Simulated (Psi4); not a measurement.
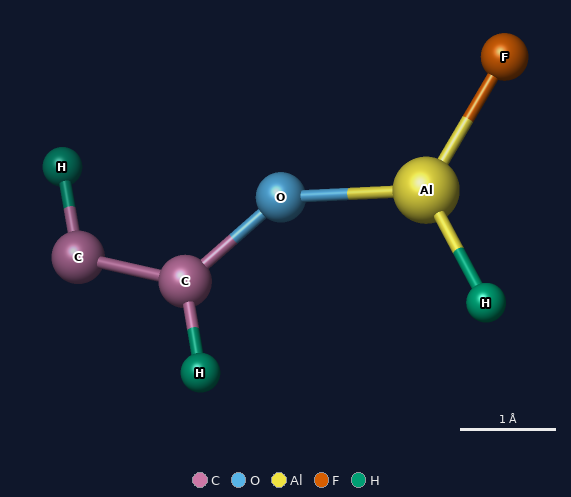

The structure (ball-and-stick view, seen at a tilt). Sticks mark near contacts. Bond lengths as drawn: Al–F 1.64 Å, Al–H 1.56 Å, Al–O 1.68 Å, C–C 1.32 Å, C–H 1.08 to 1.09 Å and C–O 1.35 Å.

**Single-point calculation of C$_{2}$H$_{3}$AlFO**

System: C$_{2}$H$_{3}$AlFO, multiplicity 2.
Method: MP2/def2-TZVP, UHF (Psi4 1.11).

What the program printed:
```
Psi4 1.11 release

    SCF Algorithm Type (re)set to DF.

   => Loading Basis Set <=

    Name: DEF2-TZVP
    Role: ORBITAL
    Keyword: BASIS

         ---------------------------------------------------------
                                   SCF
                              UHF Reference
                        1 Threads,   1525 MiB Core
         ---------------------------------------------------------

  ==> Geometry <==

    Molecular point group: c1
    Full point group: C1

    Geometry (in Bohr), charge = 0, multiplicity = 2:

       Center              X                  Y                   Z               Mass
    ------------   -----------------  -----------------  -----------------  -----------------
         C           -4.801893199930    -1.405460020625     2.365639339896    12.000000000000
         C           -3.225861609930    -1.316264940625     0.422244989896    12.000000000000
         O           -0.923608269930    -0.240254890625     0.543376439896    15.994914619570
         AL           1.552877820070     0.256365139375    -1.392459010104    26.981538530000
         F            3.984577390070     1.734697879375    -0.164514970104    18.998403162730
         H           -4.302438579930    -0.601570520625     4.180154359896     1.007825032230
         H           -3.737977389930    -2.129225120625    -1.400017910104     1.007825032230
         H            1.597286380070    -0.613097850625    -4.218544420104     1.007825032230

  Running in c1 symmetry.

  Rotational constants: A =      0.64791  B =      0.06030  C =      0.05517 [cm^-1]
  Rotational constants: A =  19423.74663  B =   1807.72000  C =   1653.80525 [MHz]
  Nuclear repulsion =  193.210622591653532

  Charge       = 0
  Multiplicity = 2
  Electrons    = 45
  Nalpha       = 23
  Nbeta        = 22

  ==> Algorithm <==

  SCF Algorithm Type is DF.
  DIIS enabled.
  MOM disabled.
  Fractional occupation disabled.
  Guess Type is SAD.
  Energy threshold   = 1.00e-08
  Density threshold  = 1.00e-08
  Integral threshold = 1.00e-12

  ==> Primary Basis <==

  Basis Set: DEF2-TZVP
    Blend: DEF2-TZVP
    Number of shells: 69
    Number of basis functions: 179
    Number of Cartesian functions: 204
    Spherical Harmonics?: true
    Max angular momentum: 3

   => Loading Basis Set <=

    Name: (DEF2-TZVP AUX)
    Role: JKFIT
    Keyword: DF_BASIS_SCF

  ==> Integral Setup <==

  DFHelper Memory: AOs need 0.115 GiB; user supplied 1.118 GiB.
  SCF_SUBTYPE=INCORE selected. In-core MEM_DF algorithm will be used.
  Using in-core AOs.

  ==> MemDFJK: Density-Fitted J/K Matrices <==

    J tasked:                   Yes
    K tasked:                   Yes
    wK tasked:                   No
    Memory [MiB]:              1144
    Algorithm:                 Core
    Schwarz Cutoff:           1E-12
    Mask sparsity (%):       8.1833
    Fitting Condition:        1E-10

   => Auxiliary Basis Set <=

  Basis Set: (DEF2-TZVP AUX)
    Blend: DEF2-UNIVERSAL-JKFIT
    Number of shells: 156
    Number of basis functions: 486
    Number of Cartesian functions: 579
    Spherical Harmonics?: true
    Max angular momentum: 4

  Minimum eigenvalue in the overlap matrix is 1.8114816258E-04.
  Reciprocal condition number of the overlap matrix is 2.5633075684E-05.
    Using symmetric orthogonalization.

  ==> Pre-Iterations <==

  SCF Guess: Superposition of Atomic Densities via on-the-fly atomic UHF (no occupation information).

   -------------------------
    Irrep   Nso     Nmo
   -------------------------
     A        179     179
   -------------------------
    Total     179     179
   -------------------------

  ==> Iterations <==

                           Total Energy        Delta E     RMS |[F,P]|

   @DF-UHF iter SAD:  -492.30655427843146   -4.92307e+02   0.00000e+00
   @DF-UHF iter   1:  -493.69869623740055   -1.39214e+00   3.29262e-03 DIIS/ADIIS
   @DF-UHF iter   2:  -493.79890123924639   -1.00205e-01   2.14951e-03 DIIS/ADIIS
   @DF-UHF iter   3:  -493.84407060033629   -4.51694e-02   2.91884e-04 DIIS/ADIIS
   @DF-UHF iter   4:  -493.84678099320968   -2.71039e-03   1.21358e-04 DIIS/ADIIS
   @DF-UHF iter   5:  -493.84760086446386   -8.19871e-04   8.16094e-05 DIIS
   @DF-UHF iter   6:  -493.84814830405907   -5.47440e-04   7.25848e-05 DIIS
   @DF-UHF iter   7:  -493.84887914428612   -7.30840e-04   6.65367e-05 DIIS
   @DF-UHF iter   8:  -493.85021565101022   -1.33651e-03   5.37281e-05 DIIS
   @DF-UHF iter   9:  -493.85156546177853   -1.34981e-03   1.93412e-05 DIIS
   @DF-UHF iter  10:  -493.85149358620862    7.18756e-05   1.81402e-05 DIIS
   @DF-UHF iter  11:  -493.85158849397590   -9.49078e-05   4.34754e-06 DIIS
   @DF-UHF iter  12:  -493.85158856197046   -6.79946e-08   2.61384e-06 DIIS
   @DF-UHF iter  13:  -493.85158954939840   -9.87428e-07   8.05448e-07 DIIS
   @DF-UHF iter  14:  -493.85158961472297   -6.53246e-08   2.91938e-07 DIIS
   @DF-UHF iter  15:  -493.85158962594534   -1.12224e-08   1.09673e-07 DIIS
   @DF-UHF iter  16:  -493.85158962686319   -9.17851e-10   5.04132e-08 DIIS
   @DF-UHF iter  17:  -493.85158962719350   -3.30317e-10   1.88679e-08 DIIS
   @DF-UHF iter  18:  -493.85158962721505   -2.15437e-11   8.96182e-09 DIIS
  Energy and wave function converged.

  ==> Post-Iterations <==

   @Spin Contamination Metric:   2.110467529E-01
   @S^2 Expected:                7.500000000E-01
   @S^2 Observed:                9.610467529E-01
   @S   Expected:                5.000000000E-01
   @S   Observed:                5.000000000E-01

    Orbital Energies [Eh]
    ---------------------

    Alpha Occupied:

       1A    -58.504785     2A    -26.260342     3A    -20.570951
       4A    -11.287418     5A    -11.252706     6A     -4.919143
       7A     -3.236000     8A     -3.234318     9A     -3.233571
      10A     -1.547049    11A     -1.375512    12A     -1.035769
      13A     -0.797447    14A     -0.719531    15A     -0.675776
      16A     -0.639910    17A     -0.631313    18A     -0.626497
      19A     -0.570560    20A     -0.519040    21A     -0.482546
      22A     -0.456869    23A     -0.389245

    Alpha Virtual:

      24A      0.065010    25A      0.095500    26A      0.124946
      27A      0.162270    28A      0.170078    29A      0.198763
      30A      0.215756    31A      0.257680    32A      0.273428
      33A      0.282847    34A      0.289934    35A      0.312288
      36A      0.318304    37A      0.344226    38A      0.350518
      39A      0.377418    40A      0.389336    41A      0.417513
      42A      0.441251    43A      0.454552    44A      0.481098
      45A      0.501907    46A      0.528387    47A      0.563892
      48A      0.596232    49A      0.643715    50A      0.679003
      51A      0.685741    52A      0.721423    53A      0.740701
      54A      0.796131    55A      0.815290    56A      0.828935
      57A      0.853090    58A      0.871871    59A      0.872559
      60A      0.900553    61A      0.908079    62A      0.909512
      63A      0.945140    64A      0.950179    65A      0.987548
      66A      1.019040    67A      1.038233    68A      1.063863
      69A      1.075592    70A      1.104779    71A      1.133696
      72A      1.143898    73A      1.172331    74A      1.203730
      75A      1.203849    76A      1.286523    77A      1.355808
      78A      1.356942    79A      1.404101    80A      1.419156
      81A      1.455214    82A      1.549285    83A      1.631281
      84A      1.724123    85A      1.782980    86A      1.837181
      87A      1.898606    88A      1.957449    89A      1.989484
      90A      2.045569    91A      2.071545    92A      2.113461
      93A      2.117081    94A      2.195497    95A      2.201097
      96A      2.207225    97A      2.251857    98A      2.312586
      99A      2.356184   100A      2.390699   101A      2.404490
     102A      2.422391   103A      2.471911   104A      2.536638
     105A      2.579995   106A      2.681359   107A      2.690375
     108A      2.716398   109A      2.752807   110A      2.844392
     111A      2.871864   112A      2.882627   113A      2.916670
     114A      2.969049   115A      2.976112   116A      2.981457
     117A      3.059721   118A      3.080776   119A      3.194854
     120A      3.199455   121A      3.236452   122A      3.322541
     123A      3.399617   124A      3.417615   125A      3.453736
     126A      3.556691   127A      3.558266   128A      3.603107
     129A      3.661479   130A      3.677481   131A      3.730491
     132A      3.762695   133A      3.774181   134A      3.829254
     135A      3.913464   136A      3.938580   137A      4.061274
     138A      4.157363   139A      4.222308   140A      4.388891
     141A      4.456596   142A      4.686229   143A      4.717612
     144A      4.848847   145A      4.912627   146A      5.011437
     147A      5.043241   148A      5.595735   149A      5.604666
     150A      5.831583   151A      5.920289   152A      6.296118
     153A      6.573415   154A      6.671933   155A      6.963485
     156A      7.077516   157A      7.286754   158A      7.409549
     159A      7.410337   160A      7.415956   161A      7.423129
     162A      7.424768   163A      7.424925   164A      7.430490
     165A      7.533374   166A      7.683007   167A      8.311339
     168A      8.955522   169A      9.000836   170A      9.148870
     171A      9.224443   172A      9.319146   173A      9.873511
     174A     10.195147   175A     10.476371   176A     23.002774
     177A     23.840004   178A     45.457655   179A     58.673121

    Beta Occupied:

       1A    -58.504748     2A    -26.260329     3A    -20.570366
       4A    -11.299160     5A    -11.214880     6A     -4.919069
       7A     -3.236238     8A     -3.234147     9A     -3.233399
      10A     -1.547005    11A     -1.376111    12A     -0.993550
      13A     -0.765023    14A     -0.709775    15A     -0.671110
      16A     -0.632967    17A     -0.631986    18A     -0.610079
      19A     -0.598030    20A     -0.513525    21A     -0.477453
      22A     -0.351407

    Beta Virtual:

      23A      0.064638    24A      0.078787    25A      0.103555
      26A      0.126435    27A      0.163623    28A      0.176185
      29A      0.208199    30A      0.217569    31A      0.259244
      32A      0.273727    33A      0.287697    34A      0.302804
      35A      0.315705    36A      0.332759    37A      0.344857
      38A      0.365132    39A      0.405114    40A      0.408562
      41A      0.428426    42A      0.458609    43A      0.462194
      44A      0.489679    45A      0.500071    46A      0.528767
      47A      0.562434    48A      0.617455    49A      0.637053
      50A      0.679698    51A      0.698649    52A      0.728867
      53A      0.772757    54A      0.819047    55A      0.822099
      56A      0.840192    57A      0.852820    58A      0.874018
      59A      0.880833    60A      0.906963    61A      0.910992
      62A      0.916653    63A      0.952738    64A      0.958848
      65A      0.992730    66A      1.019488    67A      1.040143
      68A      1.065328    69A      1.087025    70A      1.113208
      71A      1.136144    72A      1.162377    73A      1.191350
      74A      1.203726    75A      1.206762    76A      1.306085
      77A      1.357022    78A      1.362140    79A      1.410018
      80A      1.427200    81A      1.485184    82A      1.560163
      83A      1.681656    84A      1.744724    85A      1.782799
      86A      1.884598    87A      1.894118    88A      1.961619
      89A      1.993738    90A      2.047089    91A      2.088337
      92A      2.118181    93A      2.119114    94A      2.196324
      95A      2.202816    96A      2.206013    97A      2.251784
      98A      2.314971    99A      2.362557   100A      2.389645
     101A      2.411454   102A      2.422850   103A      2.474364
     104A      2.540668   105A      2.580785   106A      2.681351
     107A      2.700263   108A      2.713844   109A      2.768131
     110A      2.850963   111A      2.880422   112A      2.892815
     113A      2.929328   114A      2.978900   115A      2.987936
     116A      2.997964   117A      3.060677   118A      3.076699
     119A      3.211684   120A      3.232759   121A      3.249942
     122A      3.344201   123A      3.407514   124A      3.443746
     125A      3.493011   126A      3.566144   127A      3.573179
     128A      3.616796   129A      3.674581   130A      3.676143
     131A      3.746677   132A      3.766851   133A      3.786969
     134A      3.829075   135A      3.917740   136A      3.942846
     137A      4.067584   138A      4.158132   139A      4.244809
     140A      4.396644   141A      4.457003   142A      4.694176
     143A      4.732037   144A      4.862911   145A      4.920211
     146A      5.018514   147A      5.047167   148A      5.594023
     149A      5.603045   150A      5.831414   151A      5.920433
     152A      6.295223   153A      6.576010   154A      6.673510
     155A      6.960319   156A      7.074685   157A      7.285268
     158A      7.409707   159A      7.410339   160A      7.416044
     161A      7.423123   162A      7.424783   163A      7.424905
     164A      7.430548   165A      7.535730   166A      7.685709
     167A      8.311485   168A      8.955512   169A      9.000828
     170A      9.148863   171A      9.224512   172A      9.319188
     173A      9.873360   174A     10.195254   175A     10.476469
     176A     23.026402   177A     23.838240   178A     45.458188
     179A     58.673128

    Final Occupation by Irrep:
              A
    DOCC [    22 ]
    SOCC [     1 ]
    NA   [    23 ]
    NB   [    22 ]

  @DF-UHF Final Energy:  -493.85158962721505

   => Energetics <=

    Nuclear Repulsion Energy =            193.2106225916535323
    One-Electron Energy =               -1068.8077682488824394
    Two-Electron Energy =                 381.7455560300138586
    Total Energy =                       -493.8515896272150485

  UHF NO Occupations:
  HONO-2 :   21  A 1.9976639
  HONO-1 :   22  A 1.8935670
  HONO-0 :   23  A 1.0000000
  LUNO+0 :   24  A 0.1064330
  LUNO+1 :   25  A 0.0023361
  LUNO+2 :   26  A 0.0013632
  LUNO+3 :   27  A 0.0004935

Computation Completed

Properties will be evaluated at   0.000000,   0.000000,   0.000000 [a0]

Properties computed using the SCF density matrix

 Multipole Moments:

 ------------------------------------------------------------------------------------
     Multipole            Electronic (a.u.)      Nuclear  (a.u.)        Total (a.u.)
 ------------------------------------------------------------------------------------

 L = 1.  Multiply by 2.5417464519 to convert [e a0] to [Debye]
 Dipole X            :          5.7837457           -5.9499164           -0.1661708
 Dipole Y            :          2.4035436           -2.6512547           -0.2477110
 Dipole Z            :         -0.5924867            0.0533077           -0.5391790
 Magnitude           :                                                    0.6161879

 ------------------------------------------------------------------------------------

	total time  =          4 seconds =       0.07 minutes

  //>>>>>>>>>>>>>>>>>>>>>>>>>>>>>>>>>>>//
  //               DFMP2               //
  //<<<<<<<<<<<<<<<<<<<<<<<<<<<<<<<<<<<//

   => Loading Basis Set <=

    Name: (DEF2-TZVP AUX)
    Role: RIFIT
    Keyword: DF_BASIS_MP2

	 --------------------------------------------------------
	                          DF-MP2
	      2nd-Order Density-Fitted Moller-Plesset Theory
	              UMP2 Wavefunction,   1 Threads

	 --------------------------------------------------------

	 --------------------------------------------------------
	                 NBF =   179, NAUX =   462
	 --------------------------------------------------------
	   CLASS    FOCC     OCC    AOCC    AVIR     VIR    FVIR
	   ALPHA       9      23      14     156     156       0
	    BETA       9      22      13     157     157       0
	 --------------------------------------------------------

	-----------------------------------------------------------
	 ==================> DF-MP2 Energies <====================
	-----------------------------------------------------------
	 Reference Energy          =    -493.8515896272150485 [Eh]
	 Singles Energy            =      -0.0000000000000000 [Eh]
	 Same-Spin Energy          =      -0.2064971628136613 [Eh]
	 Opposite-Spin Energy      =      -0.6118007781228153 [Eh]
	 Correlation Energy        =      -0.8182979409364766 [Eh]
	 Total Energy              =    -494.6698875681515233 [Eh]
	-----------------------------------------------------------
	 ================> DF-SCS-MP2 Energies <==================
	-----------------------------------------------------------
	 SCS Same-Spin Scale       =       0.3333333333333333 [-]
	 SCS Opposite-Spin Scale   =       1.2000000000000000 [-]
	 SCS Same-Spin Energy      =      -0.0688323876045538 [Eh]
	 SCS Opposite-Spin Energy  =      -0.7341609337473783 [Eh]
	 SCS Correlation Energy    =      -0.8029933213519321 [Eh]
	 SCS Total Energy          =    -494.6545829485669969 [Eh]
	-----------------------------------------------------------

	total time  =          1 seconds =       0.02 minutes

    Psi4 run time: 0:00:05.25
```

The run was set up as follows.

Input file (c2h3alfo.dat):
```
memory 1.6 GB

molecule m {
  0 2
  C     -2.95175221    -0.68049038     2.08606867
  C     -1.37572062    -0.59129530     0.14267432
  O      0.92653272     0.48471475     0.26380577
  Al     3.40301881     0.98133478    -1.67202968
  F      5.83471838     2.45966752    -0.44408564
  H     -2.45229759     0.12339912     3.90058369
  H     -1.88783640    -1.40425548    -1.67958858
  H      3.44742737     0.11187179    -4.49811509
  units bohr
  symmetry c1
}

set {
  reference uhf
  num_frozen_docc 9
}

E, wfn = energy('mp2/def2-TZVP', return_wfn=True)
```

Command:
```bash
psi4 -i c2h3alfo.dat -o c2h3alfo.out -n 1
```

Results in brief:

| quantity | value |
| --- | --- |
| outcome | converged |
| total energy | −494.669888 hartree |
| SCF energy | −493.851590 hartree |
| MP2 energy | −494.669888 hartree |
| correlation energy | −0.818298 hartree |
| basis functions | 179 |
| ⟨S²⟩ | 0.961 |
| hardware | 1 thread of Intel Xeon @ 2.50GHz (Skylake/Cascade Lake), 96 GiB of memory available, shared host |
| wall time | 6.6 s |
| peak memory | 0.33 GiB |

Further notes kept with the run: spin contaminated. ⟨S²⟩ is 0.96 against 0.75 for a pure state: the solution is spin-contaminated.
